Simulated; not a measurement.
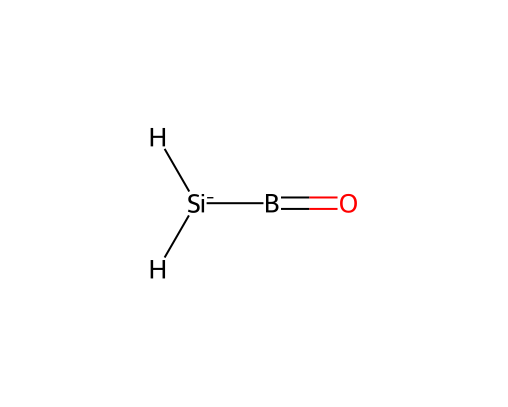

Figure made from data computed with an electronic-structure code.

Skeletal drawing of a molecule. State: charge −1, singlet.

**Write the SMILES.**

O=B[SiH2-]

**What is the molecular formula?**

BH2OSi, charge -1.

**An optimisation with PBE0-D4/def2-TZVPD gave a structure of which point group?**

Cs.

The PBE0-D4/def2-TZVPD relaxation behind this (5 atoms in its input) took 23 s of wall time on 2 threads of Arm Neoverse V2. The host was shared, and the program was a development build.
